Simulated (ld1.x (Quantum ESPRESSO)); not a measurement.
**V: pseudopotential generation**

- system: vanadium (V, Z = 23), core [Ar], reference valence 3d3 4s0.5 4p0 (an ion of charge +1.5), valence charge 5.
- method: PAW potential, PBE, scalar-relativistic, made with ld1.x (Quantum ESPRESSO) 7.5

## The input
```
 &input
   title='V', zed=23., rel=1, dft='PBE', iswitch=3,
   config='[Ar] 3d3 4s0.5 4p0',
   nld=3, rlderiv=3.70, eminld=-3.0, emaxld=5.0, deld=0.02
 /
 &inputp
   pseudotype=3, lpaw=.true., tm=.true., lloc=-2, rcloc=1.95,
   nlcc=.true., new_core_ps=.true.,
   which_augfun='PSQ', rmatch_augfun=1.35,
   file_pseudopw='V.UPF', file_wfcaegen='ae.wfc', file_wfcncgen='nc.wfc', file_beta='beta', file_chi='chi', file_wfcusgen='us.wfc'
 /
6
4S  1  0   0.50   0.00  1.50  1.95  0.0
4S  1  0   0.00   1.65  1.50  1.95  0.0
4P  2  1   0.00   0.00  2.95  3.40  0.0
4P  2  1   0.00   1.75  2.95  3.40  0.0
3D  3  2   3.00   0.00  1.35  1.80  0.0
3D  3  2   0.00   0.80  1.35  1.80  0.0
 &test
   configts(1)='3d3 4s0.5 4p0'
 /
```

Hardware: 1 CPU thread, shared host.

Launched with:
```bash
ld1.x < V.in > V.out
```

## Output
```
     Program LD1 v.7.5
     --------------------------- All-electron run ----------------------------

     V
     scalar relativistic calculation

     atomic number is 23.00
     dft =PBE   lsd =0 sic =0 latt =0  beta=0.20 tr2=1.0E-14
     Exchange-correlation= PBE
                           (   1   4   3   4   0   0   0)
     mesh =1181 r(mesh) = 100.93793 a.u. xmin = -7.00 dx = 0.01250
     1 Ry =  13.60569312 eV, c = 137.03599908

     n l     nl                  e(Ry)          e(Ha)          e(eV)
     1 0     1S 1( 2.00)      -395.1848      -197.5924     -5376.7634
     2 0     2S 1( 2.00)       -45.1616       -22.5808      -614.4552
     2 1     2P 1( 6.00)       -37.8516       -18.9258      -514.9970
     3 0     3S 1( 2.00)        -6.0377        -3.0189       -82.1476
     3 1     3P 1( 6.00)        -4.1132        -2.0566       -55.9625
     3 2     3D 1( 3.00)        -1.2372        -0.6186       -16.8325
     4 0     4S 1( 0.50)        -1.0485        -0.5243       -14.2662
     4 1     4P 1( 0.00)        -0.7228        -0.3614        -9.8337

     final scf error:  3.6E-15 reached in  20 iterations

     Etot =   -1896.982467 Ry,    -948.491233 Ha,  -25809.761299 eV

     Ekin =    1914.604678 Ry,     957.302339 Ha,   26049.523701 eV
     Encl =   -4496.588042 Ry,   -2248.294021 Ha,  -61179.197003 eV
     Eh   =     774.718551 Ry,     387.359275 Ha,   10540.582861 eV
     Exc  =     -89.717653 Ry,     -44.858827 Ha,   -1220.670858 eV

     normalization and overlap integrals

     s(1S/1S) =  1.000000  <r> =   0.0664  <r2> =    0.0059  r(max) =   0.0435
     s(2S/2S) =  1.000000  <r> =   0.3082  <r2> =    0.1123  r(max) =   0.2565
     s(2P/2P) =  1.000000  <r> =   0.2740  <r2> =    0.0925  r(max) =   0.2074
     s(3S/3S) =  1.000000  <r> =   0.9489  <r2> =    1.0388  r(max) =   0.8204
     s(3P/3P) =  1.000000  <r> =   1.0162  <r2> =    1.2164  r(max) =   0.8411
     s(3D/3D) =  1.000000  <r> =   1.3514  <r2> =    2.3707  r(max) =   0.8954
     s(4S/4S) =  1.000000  <r> =   2.9227  <r2> =    9.6971  r(max) =   2.5269
     s(4P/4P) =  1.000000  <r> =   3.5395  <r2> =   14.2663  r(max) =   3.0481

     ------------------------ End of All-electron run ------------------------

     --------------------- Generating PAW atomic setup --------------------

      Generating local potential from pseudized AE potential:
      Matching radius rcloc =   1.9500
      Enforcing V''(0)=0 (lloc=-2)

      Local pseudo, rcloc= 1.944 Estimated cut-off energy=     8.32 Ry

      Computing core charge for nlcc:

       r > 1.49 : true rho core
      Core charge pseudized with two Bessel functions
      Integrated core pseudo-charge :   8.86
      Wfc-us  4S rcutus= 1.944  Estimated cut-off energy=    31.26 Ry
      Wfc-us  4S rcutus= 1.944  Estimated cut-off energy=    13.71 Ry
      Wfc-us  4P rcutus= 3.369  Estimated cut-off energy=     6.74 Ry
      Wfc-us  4P rcutus= 3.369  Estimated cut-off energy=    14.28 Ry
      Wfc-us  3D rcutus= 1.803  Estimated cut-off energy=    35.63 Ry
      Wfc-us  3D rcutus= 1.803  Estimated cut-off energy=    64.33 Ry

     Required augmentation: PSQ   radius:    1.350000

     Q pseudized with Bessel functions
     Expected ecutrho=     264.9180 due to l1=  0   l2=  2

 %%%%%%%%%%%%%%%%%%%%%%%%%%%%%%%%%%%%%%%%%%%%%%%%%%%%%%%%%%%%%%%%%%%%%%%%%%%%%%
     Error in routine new_paw_hamiltonian (1):
     negative rho
 %%%%%%%%%%%%%%%%%%%%%%%%%%%%%%%%%%%%%%%%%%%%%%%%%%%%%%%%%%%%%%%%%%%%%%%%%%%%%%

     stopping ...
```

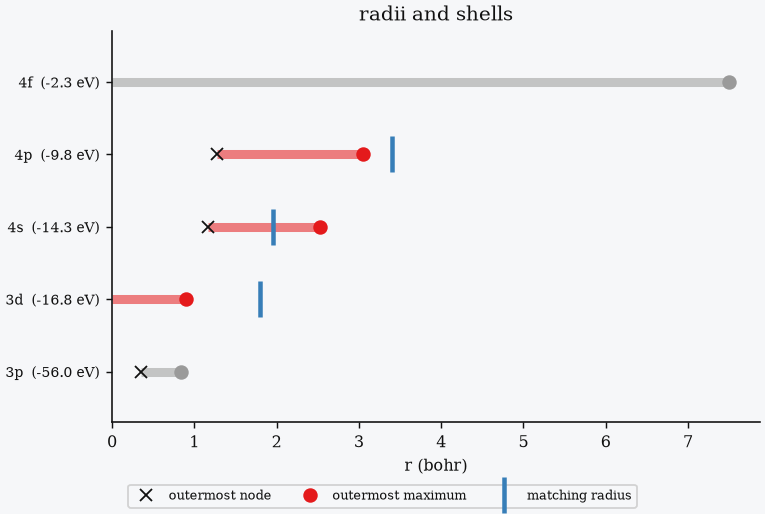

Fig. 1: Outer shells of the all-electron reference atom: each bar runs from the outermost node (or the nucleus) to the outermost maximum of u(r); the tick is the radius chosen for the pseudo-wave. Shells without a tick have no pseudo-wave of their own. Levels, nodes and maxima are from ld1.x, scalar-relativistic.

- Radii against the shells: 3d: 1.80 bohr, outside the maximum; 4s: 1.95 bohr, between node and maximum; 4p: 3.40 bohr, outside the maximum.

## Outcome

| quantity | value |
| --- | --- |
| outcome | ended with an error |
| wall time | 0.66 s |

## What went wrong

The generator stopped with the message “new_paw_hamiltonian: negative rho”. In words: the spherical valence density built from the smooth waves and the augmentation charge turned negative at some radius.
